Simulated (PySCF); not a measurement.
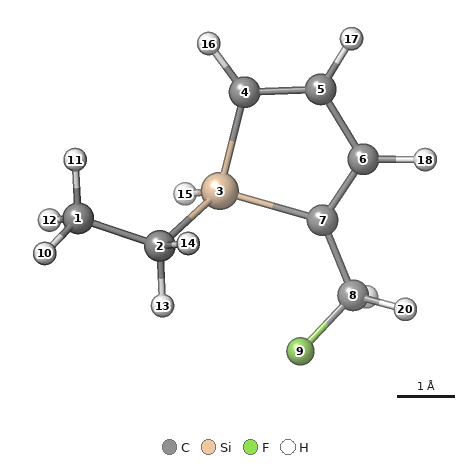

*The input geometry (ball-and-stick view, seen at a tilt; atoms are numbered from 1 in the order of the input).*

Bond lengths as drawn: C–C 1.35 to 1.53 Å, C–F 1.38 Å, C–H 1.09 to 1.11 Å, C–Si 1.88 to 1.89 Å and H–Si 1.50 Å.

# Excited-state calculation, with input and output: C7H11FSi

C7H11FSi, computed with TDDFT B3LYP/def2-SVPD, vertical, gas phase, core orbitals frozen in the response (PySCF 2.14.0).

The geometry comes from this level: PBE0-D3(BJ)/def2-SVP. It belongs to a series of runs on one base structure; here: constitutional isomer.

Input file:
```
{"job": {"kind": "uv", "xc": "B3LYP", "basis": "def2-SVPD", "ip": true}, "charge": 0, "multiplicity": 1}
C      2.992211    -0.177037    -0.124415
C      1.673334     0.495782     0.244541
Si     0.166406    -0.249664    -0.600688
C     -0.329361    -1.954229     0.005601
C     -1.564709    -1.839541     0.539879
C     -2.191106    -0.500573     0.516169
C     -1.475906     0.497267    -0.046855
C     -1.914554     1.906047    -0.213726
F     -0.822520     2.749356    -0.252523
H      3.849452     0.314155     0.362474
H      3.007072    -1.235941     0.179736
H      3.173779    -0.147838    -1.210815
H      1.683118     1.567248    -0.017351
H      1.498261     0.452133     1.332706
H      0.332303    -0.185679    -2.088203
H      0.213805    -2.901597     0.002868
H     -2.107775    -2.677088     0.993106
H     -3.190709    -0.360889     0.946901
H     -2.464254     2.033103    -1.164939
H     -2.577429     2.232382     0.607161
```

The first line tells a small driver script what to run in PySCF; the rest is the geometry in Å.

Launch command:
```bash
OMP_NUM_THREADS=1 python <driver script> task.json out
```

Log:
```
coarse grid: 17136 points
cycle   1  E = -662.1547901060  dE =  8.585e-01  |g| = 6.228e-01  |ddm| = 8.815e+00
cycle   2  E = -662.0873384680  dE =  6.745e-02  |g| = 8.524e-01  |ddm| = 2.356e+00
cycle   3  E = -662.2436049441  dE = -1.563e-01  |g| = 1.080e-01  |ddm| = 1.302e+00
cycle   4  E = -662.2455598997  dE = -1.955e-03  |g| = 5.369e-02  |ddm| = 2.756e-01
cycle   5  E = -662.2462784420  dE = -7.185e-04  |g| = 1.607e-02  |ddm| = 1.132e-01
cycle   6  E = -662.2463379739  dE = -5.953e-05  |g| = 5.297e-03  |ddm| = 3.150e-02
cycle   7  E = -662.2463445421  dE = -6.568e-06  |g| = 8.941e-04  |ddm| = 9.569e-03
final grid: 161080 points
cycle   8  E = -662.3514854891  dE = -4.755e-05  |g| = 7.183e-03  |ddm| = 1.820e-01
cycle   9  E = -662.3514749209  dE =  1.057e-05  |g| = 1.027e-02  |ddm| = 2.589e-02
cycle  10  E = -662.3514973012  dE = -2.238e-05  |g| = 8.700e-04  |ddm| = 1.360e-02
cycle  11  E = -662.3514974536  dE = -1.523e-07  |g| = 2.215e-04  |ddm| = 1.787e-03
cycle  12  E = -662.3514974618  dE = -8.202e-09  |g| = 1.169e-04  |ddm| = 5.384e-04
cycle  13  E = -662.3514974650  dE = -3.235e-09  |g| = 3.591e-05  |ddm| = 2.327e-04
cycle  14  E = -662.3514974653  dE = -3.272e-10  |g| = 9.344e-06  |ddm| = 9.086e-05
```

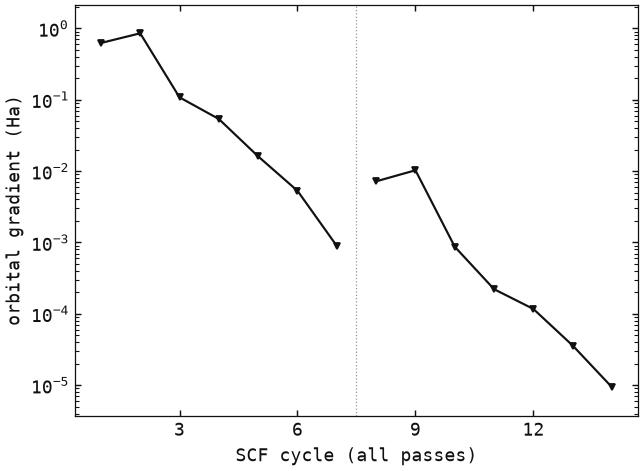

*Convergence of the self-consistent field: orbital gradient against the SCF cycle. The dotted line marks the change from a coarse to the final integration grid.*

The first 7 cycles use a coarse grid, the final grid takes over at cycle 8, and the field converges after 14 cycles in all.

```
converged SCF energy = -662.3514974653

Static polarisability (au): isotropic 109.595, principal 83.243 116.354 129.187

Singlet excitations
state   eV       nm        f      main configurations
  1   4.1737    297.1   0.08113   H->L 0.98
  2   5.3813    230.4   0.04287   H-1->L 0.77, H-3->L 0.17
  3   5.3940    229.9   0.00489   H-2->L 0.87, H-1->L 0.09
  4   5.8715    211.2   0.04826   H-3->L 0.73, H-1->L 0.09
  5   6.0901    203.6   0.00272   H->L+1 0.71, H->L+2 0.23
  6   6.2905    197.1   0.00479   H->L+2 0.72, H->L+1 0.19
  7   6.4362    192.6   0.00834   H->L+3 0.79, H-4->L 0.10
  8   6.5042    190.6   0.01888   H-4->L 0.47, H->L+4 0.40
  9   6.8167    181.9   0.01312   H->L+5 0.58, H-5->L 0.15, H->L+4 0.08
 10   6.8696    180.5   0.01310   H-5->L 0.48, H->L+5 0.32, H-6->L 0.10

Triplet excitations (Tamm-Dancoff, eV): 2.5902 4.6248 4.9940 5.0417
Vertical ionisation energy (delta-SCF) = 8.4170 eV
Vertical electron affinity (delta-SCF) = -0.0502 eV
```

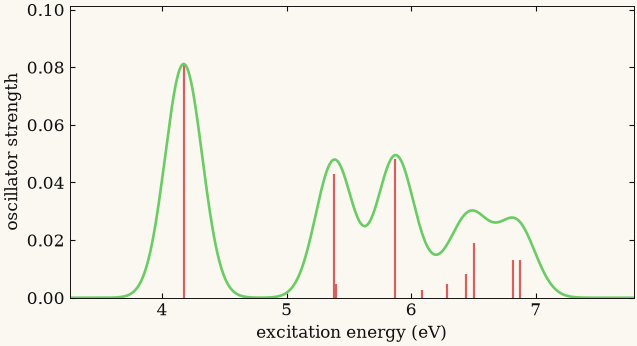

*Computed excitations as sticks (degenerate states added up, dark ones marked on the axis), with a Gaussian envelope of 0.35 eV full width at half maximum, scaled to the tallest.*

Of the 10 states the lowest lies at 4.17 eV (f = 0.081); the strongest line is at 4.17 eV, or 297 nm (f = 0.081).

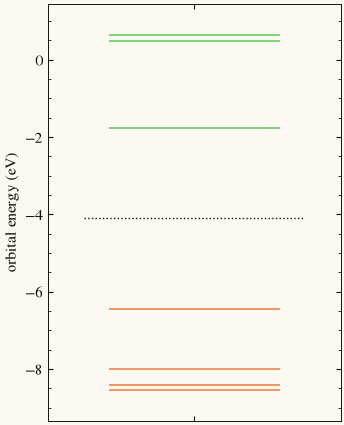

*Orbital energies near the frontier; the dotted line parts filled from empty levels, and levels within 0.02 eV of each other stand side by side.*

Highest filled −6.44 eV, lowest empty −1.77 eV, 4.67 eV apart.

Key numbers:

```tsv
quantity	value
outcome	converged
total energy	−662.351497 hartree
HOMO	−6.44 eV
LUMO	−1.77 eV
dipole moment	1.40 D
mean polarisability	109.59 a.u.
vertical ionisation energy	8.42 eV
vertical electron affinity	−0.05 eV
lowest singlet excitation	4.17 eV
hardware	1 CPU thread, shared host
wall time	6.1 min
peak memory	1.2 GiB
```

Hardware: one thread of Arm Neoverse N1. The machine was shared with other jobs.
